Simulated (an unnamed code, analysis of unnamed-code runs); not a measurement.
# V_O-V_O (F2 centre) in SiO2 (P3_121), charge +1, part 2 of 2

Aim: the structure, spin and electronic states of V_O-V_O (F2 centre) in SiO2 (P3_121) with charge +1. The model is a cell of 72 host atoms with 2 O taken out.

unnamed code; plane-wave PAW DFT, LDA; relaxation and single points of a defect supercell at fixed charge in a uniform background.

So far: Starting point; Relaxing the atoms, LDA.

### 2. Relaxing the atoms, LDA (continued)

Level of this step: plane-wave PAW DFT, LDA; relaxation of all atoms of a defect supercell at fixed charge in a uniform background (unnamed code).

The steps of the relaxation:

```tsv
step	energy less that of the first step (eV)	largest force component (eV/Å)
1	0.0000	4.3022
2	-2.1086	2.7452
3	-3.7573	0.6976
4	-3.8887	0.2386
5	-4.0180	0.2581
6	-4.1122	0.1283
7	-4.1214	0.1640
8	-4.1357	0.0914
9	-4.1335	0.2274
10	-4.1392	0.0435
11	-4.1415	0.0402
12	-4.1416	0.1070
13	-4.1423	0.0964
14	-4.1423	0.0261
15	-4.1423	0.0960
16	-4.1422	0.0280
17	-4.1432	0.0095
```

Relaxation steps 9, 14, 16 were tried and not accepted.

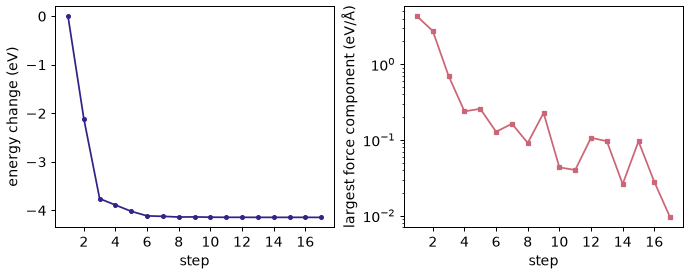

Energy and largest force along the relaxation.

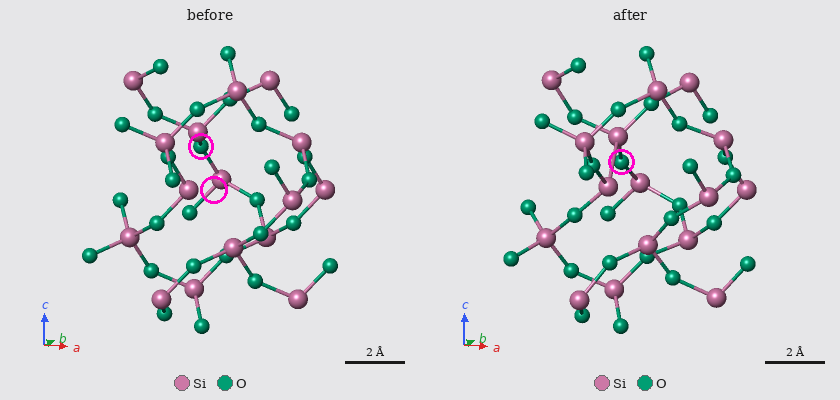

Before and after: the atoms that start within 5 Å of the centre. O29, which moves most, is ringed if it is among them. A ring with no atom in it marks the empty centre.

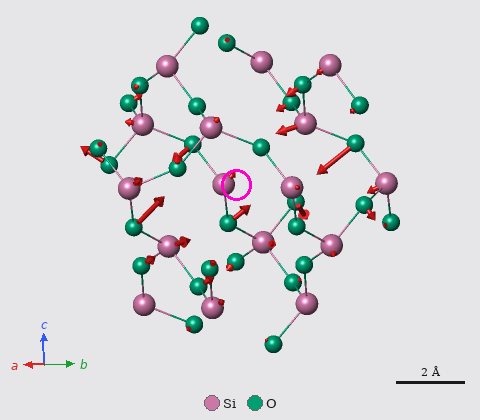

Displacements in the relaxation from the typed sites near the centre, exaggerated, the mean shift taken out; the longest in the cell stands for 0.80 Å. A ring marks the centre wherever it is empty.

The atoms that moved most (Å, from the sites as typed, ahead of the random displacement, the mean shift of all atoms taken out):

```tsv
atom	dx	dy	dz	length
O29	0.472	-0.429	-0.489	0.803
O41	-0.596	0.177	0.478	0.785
O34	0.135	-0.426	0.281	0.528
O40	-0.420	-0.100	-0.271	0.510
O12	0.362	-0.120	-0.261	0.462
Si26	0.299	-0.273	-0.126	0.424
O6	-0.262	0.207	0.256	0.421
Si36	-0.334	0.104	0.078	0.358
```

The largest force component ends at 0.0095 eV/Å, within the tolerance of 0.01 eV/Å. The energy fell by 4.14 eV, counted from the randomly displaced start.

The atoms nearest to the centre after the run:

```tsv
atom	distance (Å)
Si11	0.880
O12	2.200
O6	2.208
Si26	2.498
Si36	2.565
O21	3.135
O51	3.137
O29	3.139
O41	3.151
```

Among the atoms that came to bonding distance: Si26–Si11 2.50 Å (from 3.04).

### 3. Single point on the relaxed structure

This run also reports how far each state near the gap is spread, and the spin density at the nuclei.

qp1_M1.point/input.yaml reads:

```yaml
crystal:
  checkpoint: "../qp1_M1.relax_smeared.run"
  host: checkpoint
total_charge: 1
basis:
  ecutwfc: 420
  xc_grid: 2
hamiltonian:
  xc: lda
kpoints:
  mp_grid: { grid: [1, 1, 1] }
magnetization:
  spin_polarized: true
  initial_magnetization: 1
  spin_locking: { lock_magnetization: hard }
scf:
  occupations: { method: fermi_dirac, width: 0.01 }
  max_iter: 60
output:
  forces: true
  eigenvalues: true
  charged_corrections:
    epsilon: [2.48, 2.48, 2.52]
    static_epsilon: [4.62, 4.62, 4.84]
    defect_position: [0.360272, 0.360272, 0.5]
  eigenstates: { localisation: true }
  populations: true
  efg: {}
checkpoint:
  write: "../qp1_M1.point.run"
  compress: false
  write_wavefunctions: false
  write_every: 100000
```

Launch:

```
dft run input.yaml --threads 4 --pin off --max-ram 14131MiB --backend cpu --events-out ev --progress --plain --runs-dir out
```

Numbers of over 12 decimals in the logs are rounded to 6 here.

Output:

```text
[...]
crystal.checkpoint: the structure is that of <dir>, a `relax` run, at its step 17: its result, under lda at a charge of 1 e; 70 atoms read, 0 with a starting moment; no density is read with it (checkpoint.read); crystal.structure_sha256 for this input is
[...]
Crystal: 70 atoms, lattice volume = 881.028 Å³
Basis set: ecut = 420 eV, 17231 PW (Γ), exchange–correlation on 144×144×144 points (8 copies of the dense FFT grid, shifted against one another)
Bands: 256, of which v1, the nominal top of the filled ones, is band 186 counted from 1 (185 counted from 0)
Symmetry: 1 space group operations
[...]
k-points: 1
[...]
Starting moments: Σ|m| = 1 μB on 70 of 70 sites
[...]
SCF iter   1: F=—  HF=-40272.867755 eV  |F-HF|=—  |Δ(HF+E_count)|=         —  Δρ=6.38e-2 (↑6.28e-2 ↓6.38e-2)  dr2=1.28e2  dr2_m=1.16e-1  M=1.000 μB ∫|m|=1.045 μB  β_m=0.30  ethr=3.10e-3  ⟨swp⟩=6.0  Hψ=2292  notcnv=0  defer=52
[...]
SCF iter  11: F=-40232.704964 eV  HF=-40232.704964 eV  |F-HF|=1.89e-8  |Δ(HF+E_count)|=   1.06e-8  Δρ=1.07e-6 (↑1.03e-6 ↓1.07e-6)  dr2=3.30e-8  dr2_m=6.59e-11  M=1.000 μB ∫|m|=1.039 μB  ethr=2.70e-11  ⟨swp⟩=15.0  Hψ=3697  notcnv=0
SCF 1 converged in 11 iterations: F = -40232.704964 eV  dr2 = 3.30e-8
[...]
SCF converged after 11 iterations
[...]
Magnetization: 1.0000 μB (186.0000 up, 185.0000 down)
Absolute magnetization: 1.0421 μB (∫|ρ↑−ρ↓|, with the PAW one-centre terms)
[...]
Per-site moments (μB) at R_I (Å): [(0.000512385, 0.660369), (0.00073568, 0.659014), (-7.33784377198517e-8, 0.662110), [... 67 left out ...]
Free energy (F): -40232.704964 eV
[...]
Internal energy: -40232.704964 eV  (E = F + TS)
E sigma→0 (E₀):  -40232.704964 eV
Fermi energy:    3.746309 (↑ 5.352935, ↓ 3.197975) eV
[...]
--- Forces (eV/Å), atoms counted from 1 ---
  atom   1  Si     0.00136889     0.00308083     0.00424627
  atom   2  Si     0.00743050    -0.00199778     0.00255842
  [... 3 atoms left out ...]
  atom   6  O      0.00376195     0.00222013    -0.00042198
  [... 4 atoms left out ...]
  atom  11  Si    -0.00369991    -0.00847012    -0.00500682
  atom  12  O      0.00008362     0.00615778    -0.00429201
  [... 8 atoms left out ...]
  atom  21  O     -0.00088817    -0.00069317    -0.00029851
  [... 4 atoms left out ...]
  atom  26  Si    -0.00901325     0.00842336     0.00950524
  [... 2 atoms left out ...]
  atom  29  O     -0.00117973     0.00589857    -0.00204586
  [... 6 atoms left out ...]
  atom  36  Si     0.00340781    -0.00499299     0.00184804
  [... 4 atoms left out ...]
  atom  41  O      0.00329198    -0.00021001    -0.00399153
  [... 9 atoms left out ...]
  atom  51  O     -0.00285954    -0.00135642    -0.00088670
  [... 13 atoms left out ...]
  atom  65  O      0.00055376    -0.00017003     0.00202797
  [... 5 atoms left out ...]
  max |Σ_I F_I| component: 1.26e-5 eV/Å
--- PAW observables at the nuclei: V_zz in 10²¹ V/m², potentials from the cell's mean, atoms counted from 1 ---
  [... 10 lines on atoms farther from the defect left out ...]
  atom   6  O  V_zz =    +8.444995   η = 0.3676   by run symmetry: allowed
            electrostatic potential = -618.537718 V   contact ρ = 2121.788289 e/Å³   contact ρ_s (e/Å³): all electrons +0.096706, valence +0.191492
  [... 8 lines on atoms farther from the defect left out ...]
  atom  11  Si V_zz =    +5.396199   η = 0.2709   by run symmetry: allowed
[...]
atom  12  O  V_zz =    +8.516235   η = 0.4285   by run symmetry: allowed
[...]
atom  21  O  V_zz =    +8.476242   η = 0.3108   by run symmetry: allowed
[...]
atom  26  Si V_zz =    +2.259357   η = 0.2820   by run symmetry: allowed
[...]
atom  29  O  V_zz =    +9.253066   η = 0.1153   by run symmetry: allowed
[...]
atom  36  Si V_zz =    +4.756263   η = 0.1842   by run symmetry: allowed
[...]
atom  41  O  V_zz =    +9.430066   η = 0.1886   by run symmetry: allowed
[...]
atom  51  O  V_zz =    +8.518435   η = 0.3081   by run symmetry: allowed
[...]
atom  65  O  V_zz =    +8.748433   η = 0.1767   by run symmetry: allowed
[...]
F Makov-Payne    = n/a  (the rows are of the electrons' constant alone; dft place-levels tells what screens the charge)
[...]
--- Band table (eV) ---
[...]
--- Löwdin populations: 70 sites ---
  site symbol       q [e]    m [muB]
     0     Si      2.2422     0.0030
     1     Si      2.2419     0.0028
  [... 3 atoms left out ...]
     5      O      6.7189     0.0656
  [... 4 atoms left out ...]
    10     Si      2.9703     0.2396
    11      O      6.7174     0.0732
  [... 8 atoms left out ...]
    20      O      6.7658     0.0014
  [... 4 atoms left out ...]
    25     Si      2.5312     0.0811
  [... 2 atoms left out ...]
    28      O      6.7497     0.0166
  [... 6 atoms left out ...]
    35     Si      2.4673     0.2432
  [... 4 atoms left out ...]
    40      O      6.7376     0.0448
  [... 9 atoms left out ...]
    50      O      6.7655    -0.0001
  [... 13 atoms left out ...]
    64      O      6.7643    -0.0000
  [... 5 atoms left out ...]
  spilling = 0.013889 (of n_electrons = 371.000000)
```

Run time: 24 s. Hardware: 4 threads of Arm Neoverse V1, shared host; peak memory 1.5 GiB; 94 s of CPU time.

Reading the cycles: dr2 is the Hartree energy of the density residual (eV), the measure of convergence; HF is the Harris–Foulkes estimate of the energy, which meets the free energy F at convergence.

States next to the filling edge at the first k-point, on the run's own zero (eigenstates.tsv). The participation number counts the atoms that a state is spread over, of 70; bands count from 0.

```tsv
spin	band	energy (eV)	occupation	participation	largest share on	share
down	179	2.137	1.00	21.1	O39	0.11
down	180	2.222	1.00	22.0	O69	0.09
down	181	2.246	1.00	20.9	Si11	0.12
down	182	2.303	1.00	31.1	O65	0.06
down	183	2.313	1.00	30.4	O50	0.07
down	184	2.328	1.00	25.6	O67	0.08
down	185	4.065	0.00	6.9	Si11	0.24
down	186	7.614	0.00	7.3	Si11	0.30
down	187	8.425	0.00	53.8	Si11	0.05
down	188	8.953	0.00	9.3	Si11	0.25
down	189	9.232	0.00	11.4	Si11	0.18
up	180	2.185	1.00	29.1	O22	0.10
up	181	2.223	1.00	21.4	O31	0.10
up	182	2.293	1.00	32.2	O15	0.06
up	183	2.309	1.00	31.2	O50	0.07
up	184	2.326	1.00	25.3	O67	0.08
up	185	3.428	1.00	7.9	Si36	0.22
up	186	7.278	0.00	5.8	Si11	0.34
up	187	8.362	0.00	61.4	Si11	0.03
up	188	8.819	0.00	9.0	Si11	0.26
up	189	9.045	0.00	11.4	Si11	0.19
up	190	9.711	0.00	16.2	Si36	0.14
```

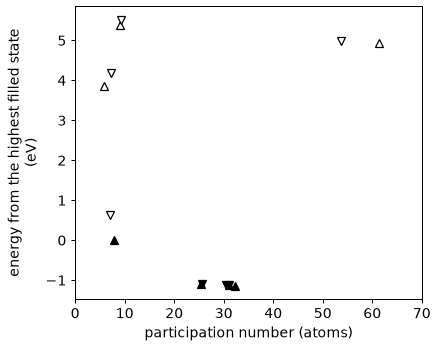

States next to the filling edge at the first k-point: energy against spread. Filled marks are occupied, open marks empty; triangles up and down are the spins.

Under LDA at the zone centre alone, the highest filled state is spin up, spread over 8 of 70 atoms, and the lowest empty one, 0.64 eV above it, is spin down, spread over 7 of 70 atoms.

Löwdin populations of the atoms near the centre, and their excess over far atoms of the same element, which can also hold differences between inequivalent host sites (the log counts sites from 0):

```tsv
atom	distance from the centre (Å)	electrons	excess
Si11	0.88	2.970	0.728
O12	2.20	6.717	-0.042
O6	2.21	6.719	-0.041
Si26	2.50	2.531	0.289
Si36	2.56	2.467	0.225
O21	3.14	6.766	0.006
O51	3.14	6.766	0.006
O29	3.14	6.750	-0.010
```

The largest moments in the atoms' spheres: O12 0.05, O6 0.05, O5 0.04, O41 0.03, Si36 0.03, O42 0.03 μB.

Contact couplings A = (2/3) μ0 ge μB gN μN ρs / (2S h), for each element's most abundant magnetic isotope:

```tsv
atom	isotope	distance from the centre (Å)	contact spin density (e/Å³)	A (MHz)
Si36	29Si	2.56	2.52	-332.5
Si26	29Si	2.50	1.27	-167.7
O41	17O	3.15	0.409	-36.7
O42	17O	3.40	0.331	-29.8
O5	17O	3.54	0.303	-27.3
Si11	29Si	0.88	-0.170	22.3
O29	17O	3.14	0.152	-13.7
O16	17O	3.56	0.134	-12.1
O30	17O	3.36	0.127	-11.4
Si46	29Si	4.28	0.0728	-9.6
```

### 4. A twin run

The first relaxation is repeated from another random start, with a change in its input.

qp1_M1.try0/input.yaml reads:

```yaml
crystal:
  lattice:
    - [4.86787855, 0.0, 0.0]
    - [-2.43393927, 4.21570649, 0.0]
    - [0.0, 0.0, 5.36648078]
  atoms:
    - { symbol: Si, position: [0.46491166, 0.0, 0.33333333] }
    - { symbol: Si, position: [0.0, 0.46491166, 0.66666667] }
    - { symbol: Si, position: [0.53508834, 0.53508834, 0.0] }
    - { symbol: O, position: [0.41124689, 0.27585145, 0.22098078] }
    - { symbol: O, position: [0.72414855, 0.13539543, 0.55431411] }
    - { symbol: O, position: [0.86460457, 0.58875311, 0.88764744] }
    - { symbol: O, position: [0.27585145, 0.41124689, 0.77901922] }
    - { symbol: O, position: [0.13539543, 0.72414855, 0.44568589] }
    - { symbol: O, position: [0.58875311, 0.86460457, 0.11235256] }
  supercell: [2, 2, 2]
  defects: [{ vacancy: 17 }, { vacancy: 5 }]
total_charge: 1
basis:
  ecutwfc: 420
  xc_grid: 2
hamiltonian:
  xc: lda
kpoints:
  mp_grid: { grid: [1, 1, 1] }
magnetization:
  spin_polarized: true
  initial_magnetization: 1
  spin_locking: { lock_magnetization: hard }
scf:
  occupations: { method: gaussian, width: 0.2 }
  max_iter: 60
output:
  forces: true
  charged_corrections:
    epsilon: [2.48, 2.48, 2.52]
    static_epsilon: [4.62, 4.62, 4.84]
    defect_position: [0.360272, 0.360272, 0.5]
relax:
  f_tol: 0.01
  max_steps: 40
  random_displacement: { amplitude: 0.05, seed: 924 }
```

Output:

```text
[...]
Crystal: 70 atoms, lattice volume = 881.028 Å³
Basis set: ecut = 420 eV, 17231 PW (Γ), exchange–correlation on 144×144×144 points (8 copies of the dense FFT grid, shifted against one another)
Bands: 256, of which v1, the nominal top of the filled ones, is band 186 counted from 1 (185 counted from 0)
Symmetry: 1 space group operations
k-points: 1
[...]
Starting moments: Σ|m| = 1 μB on 70 of 70 sites
[...]
SCF iter   1: F=—  HF=-40269.921876 eV  |F-HF|=—  |Δ(HF+E_count)|=         —  Δρ=6.43e-2 (↑6.31e-2 ↓6.43e-2)  dr2=1.30e2  dr2_m=8.27e-2  M=1.000 μB ∫|m|=1.045 μB  β_m=0.30  ethr=3.10e-3  ⟨swp⟩=6.0  Hψ=2494  notcnv=0  defer=28
[...]
SCF iter   9: F=-40228.927971 eV  HF=-40228.927971 eV  |F-HF|=4.01e-7  |Δ(HF+E_count)|=   8.05e-6  Δρ=8.58e-6 (↑8.55e-6 ↓8.58e-6)  dr2=2.38e-6  dr2_m=4.16e-9  M=1.000 μB ∫|m|=1.067 μB  ethr=6.74e-10  ⟨swp⟩=2.0  Hψ=1577  notcnv=0
SCF 1 converged in 9 iterations: F = -40228.927971 eV  dr2 = 2.38e-6
[...]
relax step   1: F+E_penalty+E_count = -40228.92797141 eV  Δ(F+E_penalty+E_count) = +0.000e0 eV  max|allowed force component| = 4.184e0 eV/Å  Δτ_max = 0.0000 Å  (9 SCF iters, dr2 threshold 2.50e-6 eV, accepted)
[...]
relax step   2: F+E_penalty+E_count = -40230.88499708 eV  Δ(F+E_penalty+E_count) = -1.957e0 eV  max|allowed force component| = 2.609e0 eV/Å  Δτ_max = 0.0732 Å  (6 SCF iters, dr2 threshold 1.00e-4 eV, accepted)
[...]
[... 4 atoms left out ...]
  atom  11  Si    -0.00139924     0.00089520    -0.00145894
  atom  12  O     -0.00057011     0.00123133    -0.00168507
  [... 8 atoms left out ...]
  atom  21  O     -0.00007952     0.00133754     0.00044896
  [... 4 atoms left out ...]
  atom  26  Si     0.00010103    -0.00064397     0.00720904
  [... 9 atoms left out ...]
  atom  36  Si    -0.00135683     0.00316905    -0.00509849
  [... 14 atoms left out ...]
  atom  51  O      0.00065958     0.00190181    -0.00153567
  [... 7 atoms left out ...]
  atom  59  O      0.00117122     0.00060963     0.00186704
  [... 5 atoms left out ...]
  atom  65  O      0.00002639     0.00018854    -0.00015977
[...]
max |Σ_I F_I| component: 7.70e-6 eV/Å
[...]
--- Band table (eV) ---
[...]
--- Relaxed structure (17 steps of the walk, 13 accepted, 0 SCFs on fresh bases) ---
  F+E_penalty+E_count = -40232.70513381 eV   max|allowed force component| = 7.209e-3 eV/Å
  atoms:
    - { symbol: Si, position: [0.231303, -0.003354, 0.166894] }
    - { symbol: Si, position: [-0.013500, 0.238663, 0.330707] }
[...]
- { symbol: O, position: [0.124350, 0.235829, 0.413539] }
[...]
- { symbol: Si, position: [0.277394, 0.265229, 0.490097] }
    - { symbol: O, position: [0.229729, 0.124018, 0.587738] }
[...]
- { symbol: O, position: [0.367143, 0.570048, 0.276510] }
[...]
- { symbol: Si, position: [0.244268, 0.472490, 0.660230] }
[...]
- { symbol: Si, position: [0.467979, 0.246499, 0.345351] }
    [... 14 atoms left out ...]
    - { symbol: O, position: [0.570501, 0.367261, 0.724243] }
    [... 7 atoms left out ...]
    - { symbol: O, position: [0.641130, 0.707207, 0.391131] }
    [... 5 atoms left out ...]
    - { symbol: O, position: [0.709788, 0.640908, 0.609997] }
    [... 5 atoms left out ...]
[key lines of the parts left out:]
SCF converged after 6 iterations
Magnetization: 1.0000 μB (186.0000 up, 185.0000 down)
Free energy (F): -40232.705134 eV
Fermi energy:    3.765831 (↑ 5.347551, ↓ 3.214797) eV
```

Run time: 2.5 min. Hardware: 4 threads; peak memory 1.4 GiB; 9.7 min of CPU time.

What was changed: wide smearing. The energy moves by 0.2 meV alone, so this change doesn't matter here.

### 5. Summary of results

```yaml
charge: +1
total_moment: 1.00 μB, locked in the input
energy_gained_in_the_first_finished_relaxation_of_this_state_as_set_up: 4.14 eV, from the randomly displaced start
largest_displacement_from_the_ideal_sites: 0.80 Å
atoms_nearest_to_the_centre: Si 0.88, O 2.20, O 2.21, Si 2.50, Si 2.56, O 3.14, O 3.14, O 3.14, O 3.15 Å
highest_filled_state_at_the_first_k_point: spin up, spread over 8 of 70 atoms
lowest_empty_state_at_the_first_k_point: 0.64 eV above it, spin down, spread over 7 of 70 atoms
largest_contact_hyperfine_coupling: -333 MHz (29Si, Si36)
```

**Reading.** At charge +1 the cell relaxes by 4.14 eV from its start (a figure that depends in part on that start) in its first finished relaxation; after the last one (LDA) atoms stand up to 0.80 Å from the ideal sites; at the first k-point the highest filled state is spread over 8 of 70 atoms and the lowest empty one lies 0.64 eV above it. The energy fell by 4.143 eV from the randomly displaced start; against the sites as typed, O29 ends farthest off, by 0.80 Å, once the mean shift is taken out. Atoms in the farther half of the cell moved by 0.10 Å (median): the host may distort by itself, the coarse k-points may move its atoms, or the cell is too small for the defect's strain, so these moves and energies may not be those of an isolated defect. What this leaves open: sampling at the zone centre alone can move energies of charged and open-shell states by tenths of an eV or more in cells of this size; LDA makes the gap too small and tends to spread out bound carriers.

[Logs are printed without paths, hosts, clocks, repeated set-up lines and the standing remarks that a program may print on its own settings, such as how far it seeks lower states.]

[Hosts, paths, dates, database ids (printed as entryN), source tags and the programs' standing remarks are cut or masked in the printed files.]

[A defect's name tells the site on which it was built; relaxed atoms can leave that site.]

[For some hosts the program warned that the k-mesh of the response run may be too coarse for force constants and the static dielectric constant; such warnings are not shown here.]
